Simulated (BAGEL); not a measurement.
**C2H4BCl (SMILES C=CBCl): a chain of runs**

Aim: a single-point energy (HF/def2-SVP), then the energy (NEVPT2(2,2)/def2-SVP), then a single-point energy (CASPT2(2,2)/def2-SVP) of C2H4BCl. 

The calculation is run with BAGEL 1.2.2.

2 further runs of the same task are left out: 2 set aside as unsound or not needed.

## Step 1: The system as given

C2H4BCl has 8 atoms, charge 0, and is taken as a singlet. As SMILES, `C=CBCl`. One bond was lengthened or shortened from a relaxed shape.

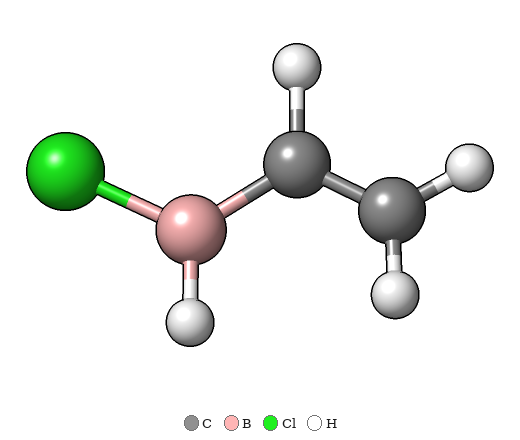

Viewed from a chosen angle; carbon grey, boron pink, chlorine green, hydrogen white.

## Step 2: A single-point energy at HF/def2-SVP (density fitting with svp-jkfit) (run 1)

Contents of calc.json:

```json
{ "bagel": [

{
  "title": "molecule",
  "basis": "svp",
  "df_basis": "svp-jkfit",
  "angstrom": true,
  "geometry": [
    { "atom": "C", "xyz": [    0.262885,    1.235857,   -0.392009 ] },
    { "atom": "C", "xyz": [    0.259285,    0.073657,    0.269091 ] },
    { "atom": "B", "xyz": [   -0.623115,   -1.078443,   -0.218409 ] },
    { "atom": "Cl", "xyz": [   -0.649615,   -2.611643,    0.624591 ] },
    { "atom": "H", "xyz": [   -0.354215,    1.376357,   -1.274809 ] },
    { "atom": "H", "xyz": [    0.870585,    2.082957,   -0.087109 ] },
    { "atom": "H", "xyz": [    0.984000,   -0.048700,    1.281300 ] },
    { "atom": "H", "xyz": [   -1.319515,   -0.975543,   -1.182409 ] }
  ]
},
{
  "title": "hf"
},
{
  "title": "print",
  "file": "orbitals.molden",
  "orbitals": true
}

]}
```

On the command line:

```
BAGEL_NUM_THREADS=1 BAGEL calc.json > calc.out
```

Standard output:

```text
* using 1 threads per process

  ===============================================================
  ===============================================================

  *** Geometry ***

  { "atom" : "C", "xyz" : [      0.496781,      2.335431,     -0.740790 ] },
  { "atom" : "C", "xyz" : [      0.489978,      0.139192,      0.508508 ] },
  { "atom" : "B", "xyz" : [     -1.177517,     -2.037962,     -0.412733 ] },
  { "atom" : "Cl", "xyz" : [     -1.227594,     -4.935290,      1.180306 ] },
  { "atom" : "H", "xyz" : [     -0.669369,      2.600938,     -2.409040 ] },
  { "atom" : "H", "xyz" : [      1.645167,      3.936218,     -0.164612 ] },
  { "atom" : "H", "xyz" : [      1.859491,     -0.092030,      2.421306 ] },
  { "atom" : "H", "xyz" : [     -2.493522,     -1.843509,     -2.234429 ] },

  Number of auxiliary basis functions:      425

  Since a DF basis is specified, we compute 2- and 3-index integrals:
    o Being stored without compression. Storage requirement is 0.022 GB

  Number of basis functions:       80
  Number of electrons      :       38

    * METHOD: MOLECULE                             0.18

  *** RHF ***

  === Nuclear Repulsion ===
   120.5690349817

      * DIIS with orbital gradients will be used.

  === RHF iteration (svp) ===
      0       -561.94407434          0.01246919           0.05
      1       -562.02511143          0.00502271           0.04
      2       -562.03531535          0.00127964           0.04
      3       -562.03632682          0.00021240           0.04
      4       -562.03635298          0.00007991           0.04
      5       -562.03635687          0.00001981           0.04
      6       -562.03635738          0.00000803           0.04
      7       -562.03635746          0.00000238           0.04
      8       -562.03635747          0.00000063           0.04
      9       -562.03635747          0.00000024           0.05
     10       -562.03635747          0.00000009           0.05
     11       -562.03635747          0.00000002           0.05
     12       -562.03635747          0.00000001           0.04
    * SCF iteration converged.

    * Permanent dipole moment:
           (   -0.180735,    -0.813375,     0.230765) a.u.

    * METHOD: HF                                   0.72

    * METHOD: PRINT                                0.02

  ===============================================================
```

It took 1.1 s on 1 thread of Arm Neoverse V1, shared host; peak memory 0.15 GiB.

## Step 3: A single-point energy at NEVPT2(2,2)/def2-SVP (density fitting with svp-jkfit) (run 2)

Contents of input.json:

```json
{ "bagel" : [

{
  "title" : "molecule",
  "basis" : "svp",
  "df_basis" : "svp-jkfit",
  "angstrom" : "true",
  "geometry" : [
    { "atom" : "C", "xyz" : [    0.262885,    1.235857,   -0.392009 ] },
    { "atom" : "C", "xyz" : [    0.259285,    0.073657,    0.269091 ] },
    { "atom" : "B", "xyz" : [   -0.623115,   -1.078443,   -0.218409 ] },
    { "atom" : "Cl", "xyz" : [   -0.649615,   -2.611643,    0.624591 ] },
    { "atom" : "H", "xyz" : [   -0.354215,    1.376357,   -1.274809 ] },
    { "atom" : "H", "xyz" : [    0.870585,    2.082957,   -0.087109 ] },
    { "atom" : "H", "xyz" : [    0.984000,   -0.048700,    1.281300 ] },
    { "atom" : "H", "xyz" : [   -1.319515,   -0.975543,   -1.182409 ] }
  ]
},
{
  "title" : "hf"
},
{
  "title" : "casscf",
  "nstate" : 1,
  "nact" : 2,
  "nclosed" : 18,
  "active" : [16, 21],
  "maxiter" : 200,
  "natocc" : "true"
},
{
  "title" : "nevpt2",
  "nstate" : 1,
  "nact" : 2,
  "nclosed" : 18,
  "active" : [16, 21],
  "maxiter" : 200,
  "natocc" : "true",
  "ncore" : 8
},
{
  "title" : "print",
  "file" : "orbitals.molden",
  "orbitals" : "true"
}

]}
```

On the command line:

```
BAGEL_NUM_THREADS=1 BAGEL input.json > input.out
```

Standard output:

```text
* using 1 threads per process

  ===============================================================
  ===============================================================

  *** Geometry ***

  { "atom" : "C", "xyz" : [      0.496781,      2.335431,     -0.740790 ] },
  { "atom" : "C", "xyz" : [      0.489978,      0.139192,      0.508508 ] },
  { "atom" : "B", "xyz" : [     -1.177517,     -2.037962,     -0.412733 ] },
[... 4 lines of this table left out ...]
  { "atom" : "H", "xyz" : [     -2.493522,     -1.843509,     -2.234429 ] },

  Number of auxiliary basis functions:      425

  Since a DF basis is specified, we compute 2- and 3-index integrals:
    o Being stored without compression. Storage requirement is 0.022 GB

[... 18 lines left out ...]
    * SCF iteration converged.
[... 1 line left out ...]
    * Permanent dipole moment:
[... 27 lines left out ...]
    * Second-order optimization converged. *
[... 1 line left out ...]
     guess   0:   closed 1.                   open ..

  === FCI iteration ===

      0  0      -562.03602346     8.42e-02      0.00
      1  0      -562.05620184     7.08e-04      0.00
      2  0 *    -562.05620418     8.01e-16      0.00

     * ci vector, state   0, <S^2> = 0.0000
       2.     0.9928908399
       .2    -0.1190284838

    * METHOD: CASSCF                               2.08

    * freezing 8 orbitals

  === DF-NEVPT2 calculation ===

    * 3-index integral transformation done
    * assembly done

      NEVPT2 correlation energy:   -0.4601308247      0.15

          (+0)     -0.4059756055
          (+0)'    -0.0152583696
          (+1)     -0.0050006432
          (+1)'    -0.0000000000
          (+2)     -0.0001825361
          (-1)     -0.0251060779
          (-1)'     0.0000000000
          (-2)     -0.0086075923

      NEVPT2 total energy:       -562.5163350084

    * METHOD: NEVPT2                               0.24

    * METHOD: PRINT                                0.02

  ===============================================================
```

It took 3.6 s on 1 thread of Arm Neoverse V1, shared host; peak memory 0.15 GiB.

## Step 4: A single-point energy at CASPT2(2,2)/def2-SVP (density fitting with svp-jkfit) (run 3)

Contents of input.json:

```json
{ "bagel" : [

{
  "title" : "molecule",
  "basis" : "svp",
  "df_basis" : "svp-jkfit",
  "angstrom" : true,
  "geometry" : [
    { "atom" : "C", "xyz" : [       0.262885,       1.235857,      -0.392009 ] },
    { "atom" : "C", "xyz" : [       0.259285,       0.073657,       0.269091 ] },
    { "atom" : "B", "xyz" : [      -0.623115,      -1.078443,      -0.218409 ] },
    { "atom" : "Cl", "xyz" : [      -0.649615,      -2.611643,       0.624591 ] },
    { "atom" : "H", "xyz" : [      -0.354215,       1.376357,      -1.274809 ] },
    { "atom" : "H", "xyz" : [       0.870585,       2.082957,      -0.087109 ] },
    { "atom" : "H", "xyz" : [       0.984000,      -0.048700,       1.281300 ] },
    { "atom" : "H", "xyz" : [      -1.319515,      -0.975543,      -1.182409 ] }
  ]
},

{
  "title" : "hf"
},

{
  "title" : "casscf",
  "nstate" : 1,
  "nact" : 2,
  "nclosed" : 18,
  "active" : [16, 21],
  "maxiter" : 200,
  "natocc" : true
},

{
  "title" : "print",
  "file" : "orbitals.molden",
  "orbitals" : true
},

{
  "title" : "smith",
  "method" : "caspt2",
  "ms" : true,
  "xms" : true,
  "sssr" : true,
  "shift" : 0.2,
  "shift_imag" : true,
  "ncore" : 8
}

]}
```

On the command line:

```
BAGEL_NUM_THREADS=1 BAGEL input.json > input.out
```

Standard output:

```text
* using 1 threads per process

  ===============================================================
  ===============================================================

  *** Geometry ***

  { "atom" : "C", "xyz" : [      0.496781,      2.335431,     -0.740790 ] },
  { "atom" : "C", "xyz" : [      0.489978,      0.139192,      0.508508 ] },
  { "atom" : "B", "xyz" : [     -1.177517,     -2.037962,     -0.412733 ] },
[... 4 lines of this table left out ...]
  { "atom" : "H", "xyz" : [     -2.493522,     -1.843509,     -2.234429 ] },

  Number of auxiliary basis functions:      425

  Since a DF basis is specified, we compute 2- and 3-index integrals:
    o Being stored without compression. Storage requirement is 0.022 GB

[... 18 lines left out ...]
    * SCF iteration converged.
[... 1 line left out ...]
    * Permanent dipole moment:
[... 27 lines left out ...]
    * Second-order optimization converged. *
[... 9 lines left out ...]
     * ci vector, state   0, <S^2> = 0.0000
[... 16 lines left out ...]
    * Zeroth order energy : state  0       -1.1150876556
[... 4 lines left out ...]
       #      aibj      arbs      arbi      airj      risj      airs      arst      rist         Etot      error   time
[... 2 lines left out ...]
       0  -0.40447  -0.01028  -0.02583  -0.00553  -0.00027  -0.01323  -0.00000  -0.00000   -0.4596108  0.0015802   0.06
       1  -0.40470  -0.01034  -0.02594  -0.00568  -0.00029  -0.01359  -0.00000  -0.00000   -0.4605312  0.0002688   0.05
       2  -0.40472  -0.01034  -0.02594  -0.00568  -0.00030  -0.01359  -0.00000  -0.00000   -0.4605647  0.0000550   0.05
       3  -0.40472  -0.01034  -0.02594  -0.00568  -0.00030  -0.01360  -0.00000  -0.00000   -0.4605657  0.0000121   0.05
       4  -0.40472  -0.01034  -0.02594  -0.00568  -0.00030  -0.01360  -0.00000  -0.00000   -0.4605658  0.0000028   0.06
       5  -0.40472  -0.01034  -0.02594  -0.00568  -0.00030  -0.01360  -0.00000   0.00000   -0.4605658  0.0000005   0.06

      ------------------------------------------------------------------------------------------------------------------

    * CASPT2 energy : state  0     -562.5196699734
        w/o shift correction       -562.5167699920
        reference weight              0.8551350078

    * METHOD: SMITH                                0.49

  ===============================================================
```

It took 3.6 s on 1 thread of Arm Neoverse V1, shared host; peak memory 0.16 GiB.

## Step 5: Results

| quantity | value |
| --- | --- |
| run 1, HF/def2-SVP: total energy | -562.03636 Eh |
| run 1, HF/def2-SVP: dipole moment | 2.20 D |
| run 1, HF/def2-SVP: HOMO energy | -10.83 eV |
| run 1, HF/def2-SVP: LUMO energy | 1.81 eV |
| run 1, HF/def2-SVP: HOMO–LUMO gap | 12.64 eV |
| run 2, NEVPT2(2,2)/def2-SVP: total energy | -562.51634 Eh |
| run 3, CASPT2(2,2)/def2-SVP: total energy | -562.51967 Eh |
